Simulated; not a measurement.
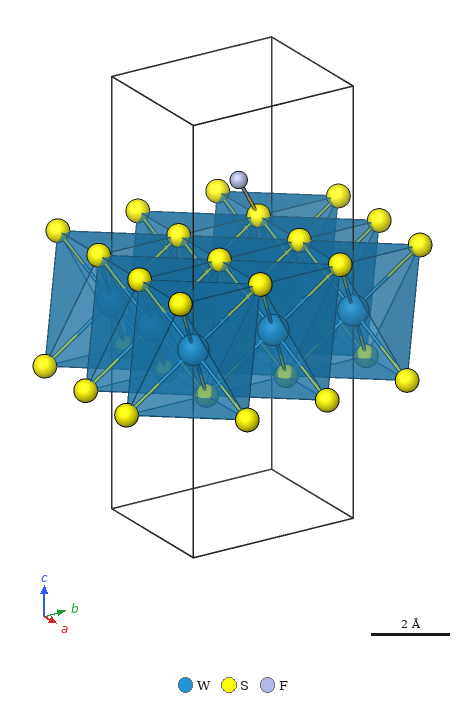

Figure 1. The input geometry (polyhedral view of the cell of the calculation, with the vacuum cut short, seen slightly off an axis; polyhedra are completed across the faces of the cell). An atom can appear more than once, as a periodic image.

**W₄S₈F: geometry relaxation (part 1 of 3)**

W₄S₈F (slab, 13 atoms in the cell), computed with DFT PBE+D3(BJ), scalar-relativistic, plane waves, PAW, PAW set soft_1, spin-polarised.

The input holds or restrains some coordinates. Forces given for the steps count only the free coordinates.

## Output
```
Engine: dft, aarch64-unknown-linux-gnu
Pseudopotentials: kind: paw
Pseudopotential: W, paw, valence charge 14, recommended cutoff 420 eV (normal), [file]
Pseudopotential: S, paw, valence charge 6, recommended cutoff 420 eV (normal), [file]
Pseudopotential: F, paw, valence charge 7, recommended cutoff 420 eV (normal), [file]
Functional definition: PBE
  parameter kappa = 0.804
  parameter beta = 0.06672455060314922
  exchange = pbe_x(kappa = kappa, mu = beta*pi^2/3)
  correlation = pbe_c(beta = beta)
Crystal: 13 atoms, lattice volume = 649.915 Å³
Basis set: ecut = 420 eV, 12747 PW (Γ), exchange–correlation on 90×90×250 points (8 copies of the dense FFT grid, shifted against one another)
Bands: 69, of which v1, the nominal top of the filled ones, is band 56 counted from 1 (55 counted from 0)
Symmetry: 1 space group operations
k-points: 20 of 36 (time reversal used)
Non-local potential: W, projectors of the file, l = 0: 3, l = 1: 2, l = 2: 2, l = 3: 1
Non-local potential: S, projectors of the file, l = 0: 2, l = 1: 2, l = 2: 1
Non-local potential: F, projectors of the file, l = 0: 2, l = 1: 2, l = 2: 1
PAW form: soft (Blöchl's): semilocal exchange-correlation on the pseudo side does not see the compensation charge
PAW one-centre angular grid: W, 590 points (default); XC on 64 Gauss nodes
PAW one-centre angular grid: S, 110 points (default); XC on 64 Gauss nodes
PAW one-centre angular grid: F, 110 points (default); XC on 64 Gauss nodes
Initial density: superposition of atomic densities (neutral atoms: chi_scale 0, normalization atom)
Starting moments: Σ|m| = 1 μB on 1 of 13 sites
Initial wavefunctions: pseudopotential atomic-orbital guess
Functional: x = pbe(κ = 0.804, μ = 0.2195149727645171), c = pbe(β = 0.06672455060314922)
SCF iter   1: F=—  HF=-49576.450196 eV  |F-HF|=—  |Δ(HF+E_count)|=         —  Δρ=2.31e-2 (↑1.46e-2 ↓2.31e-2)  dr2=6.91e0  dr2_m=7.46e-1  M=0.101 μB ∫|m|=0.445 μB  β_m=0.33  ethr=3.10e-3  p=-0.000 e·Å  D=-2.82e-8 V/Å  ΔV_dip=0.00 eV  dr2_dipole=7.15e-2  V_vac-E_F(+/−)=5.95/5.95 eV  ⟨swp⟩=9.8  Hψ=14721  notcnv=0  defer=7
Mixer restart at iter 1: flushing history
efield: sawtooth ramp at fractional position 0.8121 (placed from the atoms, in the widest stretch of the axis that holds none; the zero of the levels goes with the place), width 0.0400; the density the first Hamiltonian is built on has a dipole p = -0.000 e·Å; the dipole correction subtracts the counter field D = -2.82e-8 V/Å, which shifts the + side's vacuum level by +0.00 eV against the − side's; the planar-averaged density in the ramp window peaks in size at 4.6e-7 e/Å³
preconditioner: auto → LDOS  [metal: Δε(μ)=0.094 eV  Ē_g=8.308 eV  σ=0.100 eV  W_gap=0.47  n_scr=84 (ndim 8)  ℏωp=12.8 eV  f_vac=0.624  D(μ)=2.69/eV (n_scr^D=4)]
spin=Collinear: LDOS preconditioning applied to the charge; magnetization (m = ρ↑ − ρ↓) channel mixes plain (no charge-response kernel on spin).
SCF iter   2: F=—  HF=-49576.069152 eV  |F-HF|=—  |Δ(HF+E_count)|=   3.81e-1  Δρ=1.36e-2 (↑9.99e-3 ↓1.36e-2)  dr2=1.82e0  dr2_m=4.07e-1  M=0.065 μB ∫|m|=0.377 μB  β_m=0.48  ethr=3.10e-3  p=-0.071 e·Å  D=-1.97e-2 V/Å  ΔV_dip=0.37 eV  dr2_dipole=1.97e-2  V_vac-E_F(+/−)=5.77/5.40 eV  ⟨swp⟩=2.0  Hψ=5067  notcnv=0  defer=253
density mixer auto → msr1: a metal under ldos (density of states about μ 0.81 of a free-electron gas's, 84 screened modes)
SCF iter   3: F=—  HF=-49576.362918 eV  |F-HF|=—  |Δ(HF+E_count)|=   2.94e-1  Δρ=4.82e-3 (↑4.82e-3 ↓3.51e-3)  dr2=6.21e-2  dr2_m=7.54e-2  M=0.013 μB ∫|m|=0.216 μB  β_m=0.67  ethr=1.64e-3  p=-0.174 e·Å  D=-4.85e-2 V/Å  ΔV_dip=0.91 eV  dr2_dipole=1.22e-7  V_vac-E_F(+/−)=5.81/4.90 eV  ⟨swp⟩=2.8  Hψ=4797  notcnv=0  defer=243
SCF iter   4: F=—  HF=-49576.409373 eV  |F-HF|=—  |Δ(HF+E_count)|=         —  Δρ=1.39e-3 (↑7.39e-4 ↓1.39e-3)  dr2=1.41e-2  dr2_m=5.60e-3  M=-0.000 μB ∫|m|=0.078 μB  β_m=0.67  ethr=5.60e-5  p=-0.189 e·Å  D=-5.26e-2 V/Å  ΔV_dip=0.98 eV  dr2_dipole=4.15e-4  V_vac-E_F(+/−)=5.85/4.87 eV  ⟨swp⟩=3.4  Hψ=6856  notcnv=0  defer=224
SCF iter   5: F=—  HF=-49576.408957 eV  |F-HF|=—  |Δ(HF+E_count)|=   4.17e-4  Δρ=5.79e-4 (↑5.79e-4 ↓4.47e-4)  dr2=1.16e-2  dr2_m=7.29e-4  M=0.000 μB ∫|m|=0.046 μB  β_m=0.61  ethr=1.27e-5  p=-0.199 e·Å  D=-5.53e-2 V/Å  ΔV_dip=1.03 eV  dr2_dipole=1.13e-4  V_vac-E_F(+/−)=5.89/4.86 eV  ⟨swp⟩=2.5  Hψ=4686  notcnv=0  defer=224
SCF iter   6: F=—  HF=-49576.407976 eV  |F-HF|=—  |Δ(HF+E_count)|=   9.81e-4  Δρ=2.89e-4 (↑2.89e-4 ↓2.67e-4)  dr2=6.77e-4  dr2_m=3.99e-4  M=0.000 μB ∫|m|=0.036 μB  β_m=0.72  ethr=1.05e-5  p=-0.196 e·Å  D=-5.46e-2 V/Å  ΔV_dip=1.02 eV  dr2_dipole=3.07e-6  V_vac-E_F(+/−)=5.88/4.86 eV  ⟨swp⟩=2.0  Hψ=3697  notcnv=0  defer=224
SCF iter   7: F=—  HF=-49576.408294 eV  |F-HF|=—  |Δ(HF+E_count)|=   3.18e-4  Δρ=2.23e-4 (↑1.33e-4 ↓2.23e-4)  dr2=1.29e-3  dr2_m=8.64e-5  M=0.000 μB ∫|m|=0.020 μB  β_m=0.72  ethr=6.10e-7  p=-0.194 e·Å  D=-5.39e-2 V/Å  ΔV_dip=1.01 eV  dr2_dipole=3.87e-5  V_vac-E_F(+/−)=5.87/4.86 eV  ⟨swp⟩=3.3  Hψ=5744  notcnv=0  defer=224
SCF iter   8: F=—  HF=-49576.408155 eV  |F-HF|=—  |Δ(HF+E_count)|=   1.39e-4  Δρ=9.27e-5 (↑4.68e-5 ↓9.27e-5)  dr2=1.00e-4  dr2_m=1.73e-5  M=0.000 μB ∫|m|=0.011 μB  β_m=0.67  ethr=6.10e-7  p=-0.194 e·Å  D=-5.41e-2 V/Å  ΔV_dip=1.01 eV  dr2_dipole=4.99e-6  V_vac-E_F(+/−)=5.87/4.86 eV  ⟨swp⟩=2.0  Hψ=4162  notcnv=0  defer=224
SCF iter   9: F=—  HF=-49576.408151 eV  |F-HF|=—  |Δ(HF+E_count)|=   3.37e-6  Δρ=2.83e-5 (↑2.83e-5 ↓2.44e-5)  dr2=1.01e-5  dr2_m=3.45e-6  M=0.000 μB ∫|m|=0.007 μB  β_m=0.71  ethr=9.02e-8  p=-0.195 e·Å  D=-5.43e-2 V/Å  ΔV_dip=1.01 eV  dr2_dipole=2.42e-12  V_vac-E_F(+/−)=5.88/4.86 eV  ⟨swp⟩=2.1  Hψ=4178  notcnv=0  defer=224
SCF iter  10: F=—  HF=-49576.408155 eV  |F-HF|=—  |Δ(HF+E_count)|=   3.47e-6  Δρ=1.22e-5 (↑1.17e-5 ↓1.22e-5)  dr2=3.95e-6  dr2_m=5.93e-7  M=0.000 μB ∫|m|=0.003 μB  β_m=0.66  ethr=9.06e-9  p=-0.195 e·Å  D=-5.43e-2 V/Å  ΔV_dip=1.01 eV  dr2_dipole=1.58e-8  V_vac-E_F(+/−)=5.88/4.86 eV  ⟨swp⟩=3.1  Hψ=5802  notcnv=0  defer=224
SCF iter  11: F=—  HF=-49576.408155 eV  |F-HF|=—  |Δ(HF+E_count)|=   5.41e-7  Δρ=6.40e-6 (↑4.98e-6 ↓6.40e-6)  dr2=3.99e-7  dr2_m=1.60e-7  M=0.000 μB ∫|m|=0.002 μB  β_m=0.71  ethr=3.56e-9  p=-0.195 e·Å  D=-5.43e-2 V/Å  ΔV_dip=1.01 eV  dr2_dipole=4.36e-9  V_vac-E_F(+/−)=5.88/4.86 eV  ⟨swp⟩=2.0  Hψ=3977  notcnv=0  defer=224
SCF iter  12: F=—  HF=-49576.408156 eV  |F-HF|=—  |Δ(HF+E_count)|=   2.82e-7  Δρ=4.45e-6 (↑4.45e-6 ↓2.44e-6)  dr2=5.19e-7  dr2_m=3.51e-8  M=0.000 μB ∫|m|=0.001 μB  β_m=0.60  ethr=3.59e-10  p=-0.195 e·Å  D=-5.43e-2 V/Å  ΔV_dip=1.02 eV  dr2_dipole=1.94e-8  V_vac-E_F(+/−)=5.88/4.86 eV  ⟨swp⟩=14.3  Hψ=13184  notcnv=0
SCF iter  13: F=-49576.408156 eV  HF=-49576.408156 eV  |F-HF|=4.99e-8  |Δ(HF+E_count)|=   3.90e-8  Δρ=1.34e-6 (↑1.17e-6 ↓1.34e-6)  dr2=1.86e-8  dr2_m=7.30e-9  M=0.000 μB ∫|m|=0.000 μB  ethr=3.59e-10  p=-0.195 e·Å  D=-5.43e-2 V/Å  ΔV_dip=1.01 eV  dr2_dipole=6.23e-11  V_vac-E_F(+/−)=5.88/4.86 eV  ⟨swp⟩=2.3  Hψ=5158  notcnv=0
WARN: the starting moments were not kept: the SCF closed with an absolute magnetisation of 3.3e-4 μB, where they sum to 1 μB in size (1 site). That is at most 0.1 of that sum. Measured as dr2_m measures the in/out step, that magnetisation stands 6.5e-9 eV from none, at or under the dr2_threshold of 1.6e-5 eV: it is no larger than a step whose dr2_m would equal this threshold. The system may hold no moment; this SCF shows only that its start led to no more than that. To try another start: raise the starting moments (crystal.atoms[].spin, magnetization.per_species, magnetization.initial_magnetization, or on a non-collinear deck that types none of these the spinor_matrix: blocks that start its atoms; where the total moment is fixed, keep their sum and leave initial_magnetization as it is; typed ones take the place of any that the run laid by itself, positive ones on a crystal's lanthanoids without a Hubbard term where scf.initial_density.shell_occupations: [] is typed) or, if the notice of its spin-set hold's release reads "site moments contracting" or "site moments show no strong build", lengthen the hold (scf.mixing.spin_hold: { on: { confirm: 4 } }). Each may lead to a state that holds a moment. A second SCF, from the converged charge density, with the starting moments and any scf.initial_density.shell_occupations laid on it anew, would have followed, and was not run: the deck does not ask for one (magnetization.retry_lost_moments is false, the default). To let it run, set magnetization.retry_lost_moments: true and run the deck again, where that key's refused combinations let it; where memory then withholds it, that run's warning says so.
SCF 1 converged in 13 iterations: F = -49576.408156 eV  dr2 = 1.86e-8
  greatest PAW one-centre occupation: 0.999 electrons in one spin orbital (limit 2), on the W atom at site 0 (counted from 0), in its partial waves of l = 0
relax step   1: F+E_penalty+E_count = -49576.40815566 eV  Δ(F+E_penalty+E_count) = +0.000e0 eV  max|allowed force component| = 2.105e0 eV/Å  Δτ_max = 0.0000 Å  (13 SCF iters, dr2 threshold 1.56e-5 eV, accepted)
Initial density: handed on by an earlier stage of this run
Starting moments: Σ|m| = 1 μB on 1 of 13 sites; this step starts from the density that it was given
Initial wavefunctions: those handed on with the density
iter 1 solved again at ethr=1.01e-4 eV; its pass at ethr=3.10e-3 eV (dr2=1.12e-1 eV) is discarded
```

The PBE+D3(BJ) relaxation behind this (13 atoms in its input) needed 4.2 min of wall time on 4 threads of Arm Neoverse V2, with a peak memory of 2.2 GiB. The command was `dft run input.yaml --threads 4 --pin off --max-ram 12288MiB --backend cpu --events-out ev --progress --plain --runs-dir out`. The host was shared, so the time is rough. The program was a development build.
